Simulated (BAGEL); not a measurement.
**SiNH3ClO (SMILES N[Si](O)Cl): UHF/cc-pVDZ (density fitting with qzvpp-jkfit)**

What is the vertical ionisation energy of SiNH3ClO at UHF/cc-pVDZ (density fitting with qzvpp-jkfit)? 

The results are computed with BAGEL 1.2.2.

2 further runs of the same task are left out: 2 set aside as unsound or not needed.

### 1 Starting point

SiNH3ClO has 7 atoms, charge 0, and is taken as a doublet. SMILES: `N[Si](O)Cl`. The shape is that of a PBE0-D4/def2-TZVP optimisation. This is one conformer, not always the lowest.

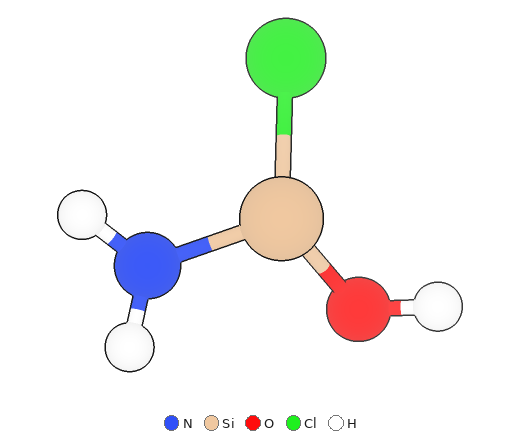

The structure, seen from a chosen angle (nitrogen blue, silicon light orange, oxygen red, chlorine green, hydrogen white).

### 2 A single-point energy at UHF/cc-pVDZ (density fitting with qzvpp-jkfit)

The input, calc.json:

```json
{ "bagel": [

{
  "title": "molecule",
  "basis": "cc-pvdz.json",
  "df_basis": "qzvpp-jkfit",
  "angstrom": true,
  "geometry": [
    { "atom": "N", "xyz": [      -0.447500,       1.069800,       0.302600 ] },
    { "atom": "Si", "xyz": [       0.431300,      -0.174700,      -0.456100 ] },
    { "atom": "O", "xyz": [       0.600600,      -1.333300,       0.697400 ] },
    { "atom": "Cl", "xyz": [      -0.699600,      -0.791500,      -2.082600 ] },
    { "atom": "H", "xyz": [      -0.895900,       1.786700,      -0.243500 ] },
    { "atom": "H", "xyz": [      -0.176100,       1.392700,       1.217800 ] },
    { "atom": "H", "xyz": [       1.248400,      -2.017700,       0.518600 ] }
  ]
},

{ "title": "uhf", "nopen": 1 },

{ "title": "print", "file": "orbitals.molden", "orbitals": true }

]}
```

The basis set cc-pVDZ is read from a file made from the Basis Set Exchange's data (not shown).

Command:

```bash
BAGEL_NUM_THREADS=1 BAGEL calc.json > calc.out
```

What it wrote:

```text
* using 1 threads per process

  ===============================================================
  ===============================================================

  *** Geometry ***

  { "atom" : "N", "xyz" : [     -0.845652,      2.021629,      0.571831 ] },
  { "atom" : "Si", "xyz" : [      0.815039,     -0.330135,     -0.861904 ] },
  { "atom" : "O", "xyz" : [      1.134970,     -2.519572,      1.317895 ] },
  { "atom" : "Cl", "xyz" : [     -1.322052,     -1.495718,     -3.935544 ] },
  { "atom" : "H", "xyz" : [     -1.693006,      3.376374,     -0.460148 ] },
  { "atom" : "H", "xyz" : [     -0.332781,      2.631822,      2.301308 ] },
  { "atom" : "H", "xyz" : [      2.359134,     -3.812900,      0.980012 ] },

  Number of auxiliary basis functions:      464

  Since a DF basis is specified, we compute 2- and 3-index integrals:
    o Being stored without compression. Storage requirement is 0.023 GB

  Number of basis functions:       79
  Number of electrons      :       49

    * METHOD: MOLECULE                             0.17

  *** Open-shell HF ***

  === Nuclear Repulsion ===
   215.5121259053

      * DIIS with orbital gradients will be used.

  === UHF iteration (cc-pvdz.json) ===
      0       -879.25803546          0.04046925           0.10
      1       -879.46676461          0.02834204           0.10
      2       -879.53997217          0.01675899           0.10
      3       -879.58510590          0.00123407           0.10
      4       -879.58596938          0.00050958           0.10
      5       -879.58609650          0.00016559           0.10
      6       -879.58612740          0.00005198           0.10
      7       -879.58613378          0.00002129           0.10
      8       -879.58613522          0.00000856           0.10
      9       -879.58613556          0.00000385           0.10
     10       -879.58613562          0.00000189           0.10
     11       -879.58613562          0.00000095           0.10
     12       -879.58613563          0.00000048           0.10
     13       -879.58613563          0.00000025           0.10
     14       -879.58613563          0.00000010           0.10
     15       -879.58613563          0.00000004           0.10
     16       -879.58613563          0.00000002           0.10
     17       -879.58613563          0.00000001           0.10
    * SCF iteration converged.

    * S^2 (UHF) is 0.7555

    * Permanent dipole moment:
           (   -0.732844,    -0.507887,    -0.420788) a.u.

    * METHOD: UHF                                  1.92

    * METHOD: PRINT                                0.01

  ===============================================================
```

Wall time 2.3 s (1 thread of Arm Neoverse V2, shared host); peak memory 0.11 GiB.

### 3 The singlet cation, same level

The input, job.json:

```json
{ "bagel" : [

{
  "title" : "molecule",
  "basis" : "cc-pvdz.json",
  "df_basis" : "qzvpp-jkfit",
  "angstrom" : true,
  "geometry" : [
    { "atom" : "N", "xyz" : [   -0.447500,    1.069800,    0.302600 ] },
    { "atom" : "Si", "xyz" : [    0.431300,   -0.174700,   -0.456100 ] },
    { "atom" : "O", "xyz" : [    0.600600,   -1.333300,    0.697400 ] },
    { "atom" : "Cl", "xyz" : [   -0.699600,   -0.791500,   -2.082600 ] },
    { "atom" : "H", "xyz" : [   -0.895900,    1.786700,   -0.243500 ] },
    { "atom" : "H", "xyz" : [   -0.176100,    1.392700,    1.217800 ] },
    { "atom" : "H", "xyz" : [    1.248400,   -2.017700,    0.518600 ] }
  ]
},
{
  "title" : "hf",
  "charge" : 1
},
{
  "title" : "print",
  "file" : "orbitals.molden",
  "orbitals" : true
}

]}
```

The basis set cc-pVDZ is read from a file made from the Basis Set Exchange's data (not shown).

Command:

```bash
BAGEL_NUM_THREADS=1 BAGEL job.json > job.out
```

What it wrote:

```text
* using 1 threads per process

  ===============================================================
  ===============================================================

  *** Geometry ***

  { "atom" : "N", "xyz" : [     -0.845652,      2.021629,      0.571831 ] },
  { "atom" : "Si", "xyz" : [      0.815039,     -0.330135,     -0.861904 ] },
  { "atom" : "O", "xyz" : [      1.134970,     -2.519572,      1.317895 ] },
  { "atom" : "Cl", "xyz" : [     -1.322052,     -1.495718,     -3.935544 ] },
  { "atom" : "H", "xyz" : [     -1.693006,      3.376374,     -0.460148 ] },
  { "atom" : "H", "xyz" : [     -0.332781,      2.631822,      2.301308 ] },
  { "atom" : "H", "xyz" : [      2.359134,     -3.812900,      0.980012 ] },

  Number of auxiliary basis functions:      464

  Since a DF basis is specified, we compute 2- and 3-index integrals:
    o Being stored without compression. Storage requirement is 0.023 GB

  Number of basis functions:       79
  Number of electrons      :       49

    * METHOD: MOLECULE                             0.17

  *** RHF ***

  === Nuclear Repulsion ===
   215.5121259053

      * DIIS with orbital gradients will be used.

  === RHF iteration (cc-pvdz.json) ===
      0       -879.01876092          0.01946872           0.05
      1       -879.17007836          0.01576004           0.05
      2       -879.29515947          0.00146378           0.05
      3       -879.29678320          0.00042693           0.05
      4       -879.29693579          0.00019665           0.05
      5       -879.29696422          0.00004894           0.05
      6       -879.29696877          0.00002459           0.05
      7       -879.29696991          0.00000862           0.05
      8       -879.29697006          0.00000488           0.05
      9       -879.29697009          0.00000167           0.05
     10       -879.29697010          0.00000089           0.05
     11       -879.29697010          0.00000033           0.05
     12       -879.29697010          0.00000016           0.05
     13       -879.29697010          0.00000007           0.05
     14       -879.29697010          0.00000003           0.05
     15       -879.29697010          0.00000002           0.05
     16       -879.29697010          0.00000001           0.05
    * SCF iteration converged.

    * Permanent dipole moment:
           (   -1.543773,    -0.946598,    -0.448680) a.u.

    * METHOD: HF                                   0.92

    * METHOD: PRINT                                0.01

  ===============================================================
```

Run time: 1.3 s. Hardware: 1 thread of Arm Neoverse V2, shared host; peak memory 0.11 GiB.

### 4 What came out

Level: UHF/cc-pVDZ (density fitting with qzvpp-jkfit).

| quantity | value |
| --- | --- |
| doublet SiNH3ClO: total energy | -879.58614 Eh |
| doublet SiNH3ClO: dipole moment | 2.51 D |
| doublet SiNH3ClO: ⟨S²⟩ | 0.755 |
| singlet cation: total energy | -879.29697 Eh |
| singlet cation: HOMO energy | -17.72 eV |
| singlet cation: LUMO energy | -6.80 eV |
| singlet cation: HOMO–LUMO gap | 10.92 eV |
| vertical ionisation energy (to the singlet cation) | 7.869 eV |

What this shows: Removing an electron at fixed nuclei costs 7.87 eV (759 kJ/mol). Only the singlet of the ionised species was computed; a triplet could lie lower.
